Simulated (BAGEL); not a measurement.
# C3H4F2 (SMILES C/C(F)=C/F): PBE0/def2-SVP (density fitting with qzvpp-jkfit)

What is the energy change on altering one bond length of C3H4F2 at PBE0/def2-SVP (density fitting with qzvpp-jkfit)? 

The calculation is run with BAGEL 1.2.2.

3 further runs of the same task are left out: 1 that didn't finish, 2 set aside as unsound or not needed.

## 1. The molecule

C3H4F2 has 9 atoms, charge 0, and is taken as a singlet. As SMILES, `C/C(F)=C/F`. Geometry: relaxed at PBE0-D4/def2-TZVP.

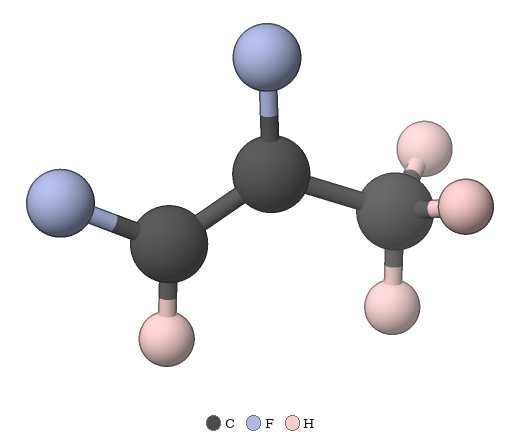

The structure, seen from a chosen angle (carbon dark grey, fluorine light blue, hydrogen pink).

## 2. A single-point energy at PBE0/def2-SVP (density fitting with qzvpp-jkfit)

The input, calc.json:

```json
{ "bagel": [

{
  "title": "molecule",
  "basis": "svp",
  "df_basis": "qzvpp-jkfit",
  "angstrom": true,
  "geometry": [
    { "atom": "C", "xyz": [       0.766000,      -0.538500,       0.678800 ] },
    { "atom": "C", "xyz": [       0.118800,       0.302000,      -0.350000 ] },
    { "atom": "F", "xyz": [       0.973700,       0.962100,      -1.142100 ] },
    { "atom": "C", "xyz": [      -1.184900,       0.440400,      -0.533100 ] },
    { "atom": "F", "xyz": [      -1.690600,       1.221500,      -1.488200 ] },
    { "atom": "H", "xyz": [       1.405700,      -1.291600,       0.210700 ] },
    { "atom": "H", "xyz": [       1.392600,       0.072900,       1.333800 ] },
    { "atom": "H", "xyz": [       0.016700,      -1.045800,       1.286400 ] },
    { "atom": "H", "xyz": [      -1.924000,      -0.065400,       0.072700 ] }
  ]
},

{ "title": "ks", "xc_func": "pbe0" },

{ "title": "print", "file": "orbitals.molden", "orbitals": true }

]}
```

Command:

```sh
$ BAGEL_NUM_THREADS=1 BAGEL calc.json > calc.out
```

Log:

```text
* using 1 threads per process

  ===============================================================
  ===============================================================

  *** Geometry ***

  { "atom" : "C", "xyz" : [      1.447530,     -1.017618,      1.282746 ] },
  { "atom" : "C", "xyz" : [      0.224499,      0.570697,     -0.661404 ] },
  { "atom" : "F", "xyz" : [      1.840026,      1.818106,     -2.158256 ] },
  { "atom" : "C", "xyz" : [     -2.239136,      0.832235,     -1.007413 ] },
  { "atom" : "F", "xyz" : [     -3.194771,      2.308300,     -2.812290 ] },
  { "atom" : "H", "xyz" : [      2.656388,     -2.440770,      0.398165 ] },
  { "atom" : "H", "xyz" : [      2.631633,      0.137761,      2.520517 ] },
  { "atom" : "H", "xyz" : [      0.031558,     -1.976276,      2.430944 ] },
  { "atom" : "H", "xyz" : [     -3.635833,     -0.123588,      0.137383 ] },

  Number of auxiliary basis functions:      451

  Since a DF basis is specified, we compute 2- and 3-index integrals:
    o Being stored without compression. Storage requirement is 0.029 GB

  Number of basis functions:       90
  Number of electrons      :       40

    * METHOD: MOLECULE                             0.20

  *** Kohn-Sham DFT ***

    * Removing 16402 points whose weight is below 1.00e-10
    * Grid points: 117752

  === Nuclear Repulsion ===
   173.5634553076

       - DIIS with orbital gradients will be used.

  === KS iteration (pbe0 / svp) ===
      0       -275.34850965          0.13395532           0.44
      1       -185.25819653          0.23659794           0.41
      2       -224.15571538          0.18112165           0.42
      3       -282.15776011          0.17372401           0.43
      4       -306.18485872          0.09303418           0.43
      5       -314.23934658          0.05471938           0.44
      6       -308.55237538          0.09636276           0.44
      7       -315.36770843          0.02788638           0.44
      8       -315.50871981          0.02087272           0.42
      9       -315.75321253          0.00867596           0.39
     10       -315.79915226          0.00306651           0.42
     11       -315.80363984          0.00058329           0.41
     12       -315.80379709          0.00016408           0.42
     13       -315.80380691          0.00009893           0.44
     14       -315.80381170          0.00002519           0.43
     15       -315.80381196          0.00001493           0.43
     16       -315.80381208          0.00000417           0.44
     17       -315.80381209          0.00000142           0.42
     18       -315.80381209          0.00000047           0.43
     19       -315.80381209          0.00000055           0.42
     20       -315.80381209          0.00000005           0.45
     21       -315.80381209          0.00000003           0.44
     22       -315.80381209          0.00000001           0.48
    * SCF iteration converged.

    * Permanent dipole moment:
           (   -0.017841,     0.670464,    -0.814824) a.u.

    * METHOD: KS                                  10.61

    * METHOD: PRINT                                0.01

  ===============================================================
```

Run time: 11 s. Hardware: 1 thread of Intel Xeon 6975P-C (Granite Rapids), shared host; peak memory 0.48 GiB.

## 3. The distorted shape at the same level

The input, calc.json:

```json
{ "bagel": [

{
  "title": "molecule",
  "basis": "svp",
  "df_basis": "qzvpp-jkfit",
  "angstrom": true,
  "geometry": [
    { "atom": "C", "xyz": [       1.283740,      -1.210874,       1.501808 ] },
    { "atom": "C", "xyz": [       0.118800,       0.302000,      -0.350000 ] },
    { "atom": "F", "xyz": [       0.973700,       0.962100,      -1.142100 ] },
    { "atom": "C", "xyz": [      -1.184900,       0.440400,      -0.533100 ] },
    { "atom": "F", "xyz": [      -1.690600,       1.221500,      -1.488200 ] },
    { "atom": "H", "xyz": [       1.923440,      -1.963974,       1.033708 ] },
    { "atom": "H", "xyz": [       1.910340,      -0.599474,       2.156808 ] },
    { "atom": "H", "xyz": [       0.534440,      -1.718174,       2.109408 ] },
    { "atom": "H", "xyz": [      -1.924000,      -0.065400,       0.072700 ] }
  ]
},

{ "title": "ks", "xc_func": "pbe0" },

{ "title": "print", "file": "orbitals.molden", "orbitals": true }

]}
```

Command:

```sh
$ BAGEL_NUM_THREADS=1 BAGEL calc.json > calc.out
```

Log:

```text
* using 1 threads per process

  ===============================================================
  ===============================================================

  *** Geometry ***

  { "atom" : "C", "xyz" : [      2.425917,     -2.288220,      2.838006 ] },
  { "atom" : "C", "xyz" : [      0.224499,      0.570697,     -0.661404 ] },
  { "atom" : "F", "xyz" : [      1.840026,      1.818106,     -2.158256 ] },
  { "atom" : "C", "xyz" : [     -2.239136,      0.832235,     -1.007413 ] },
  { "atom" : "F", "xyz" : [     -3.194771,      2.308300,     -2.812290 ] },
  { "atom" : "H", "xyz" : [      3.634775,     -3.711373,      1.953425 ] },
  { "atom" : "H", "xyz" : [      3.610019,     -1.132842,      4.075776 ] },
  { "atom" : "H", "xyz" : [      1.009945,     -3.246878,      3.986203 ] },
  { "atom" : "H", "xyz" : [     -3.635833,     -0.123588,      0.137383 ] },

  Number of auxiliary basis functions:      451

  Since a DF basis is specified, we compute 2- and 3-index integrals:
    o Being stored without compression. Storage requirement is 0.029 GB

  Number of basis functions:       90
  Number of electrons      :       40

    * METHOD: MOLECULE                             0.22

  *** Kohn-Sham DFT ***

    * Removing 14307 points whose weight is below 1.00e-10
    * Grid points: 119847

  === Nuclear Repulsion ===
   155.0705626351

       - DIIS with orbital gradients will be used.

  === KS iteration (pbe0 / svp) ===
      0       -270.36532241          0.13073664           0.50
      1       -151.28824715          0.11964347           0.48
      2       -231.67260366          0.15710944           0.44
      3       -287.80186532          0.11170338           0.45
      4       -291.83089539          0.10154691           0.45
      5       -293.10380732          0.09356779           0.38
      6       -296.66018018          0.08361792           0.44
      7       -151.50637646          0.11591231           0.43
      8       -295.81369442          0.08712684           0.43
      9       -295.52174507          0.08511475           0.42
     10       -296.91010041          0.07770992           0.43
     11       -311.27525559          0.05315474           0.44
     12       -307.79103162          0.07682506           0.44
     13       -311.39618594          0.06544256           0.44
     14       -315.29932722          0.01897738           0.43
     15       -315.19313675          0.02171400           0.44
     16       -315.39633493          0.01620917           0.40
     17       -315.59877775          0.00752145           0.43
     18       -315.62567027          0.00239915           0.41
     19       -315.62798541          0.00146245           0.40
     20       -315.62909376          0.00063354           0.43
     21       -315.62926753          0.00029234           0.42
     22       -315.62931677          0.00007105           0.44
     23       -315.62931986          0.00000645           0.44
     24       -315.62931989          0.00000154           0.44
     25       -315.62931989          0.00000043           0.41
     26       -315.62931989          0.00000016           0.43
     27       -315.62931989          0.00000008           0.43
     28       -315.62931989          0.00000004           0.40
     29       -315.62931989          0.00000001           0.44
    * SCF iteration converged.

    * Permanent dipole moment:
           (   -0.150707,     0.779846,    -0.949288) a.u.

    * METHOD: KS                                  13.71

    * METHOD: PRINT                                0.01

  ===============================================================
```

Run time: 14 s. Hardware: 1 thread of Intel Xeon 6975P-C (Granite Rapids), shared host; peak memory 0.49 GiB.

## 4. Outcome

Level: PBE0/def2-SVP (density fitting with qzvpp-jkfit).

| quantity | value |
| --- | --- |
| first shape: total energy | -315.80381 Eh |
| first shape: dipole moment | 2.68 D |
| first shape: HOMO energy | -7.02 eV |
| first shape: LUMO energy | 0.84 eV |
| first shape: HOMO–LUMO gap | 7.86 eV |
| distorted shape: total energy | -315.62932 Eh |
| distorted shape: dipole moment | 3.15 D |
| distorted shape: HOMO energy | -7.21 eV |
| distorted shape: LUMO energy | -3.12 eV |
| distorted shape: HOMO–LUMO gap | 4.10 eV |
| energy change with the C1–C2 bond stretched from 1.478 to 2.660 Å | 4.748 eV |

With the C1–C2 bond stretched from 1.478 to 2.660 Å the energy rises by 4.75 eV (109 kcal/mol). The first shape isn't relaxed at this level, so the change isn't measured from a minimum. A restricted reference can't describe the breaking bond well at this length.
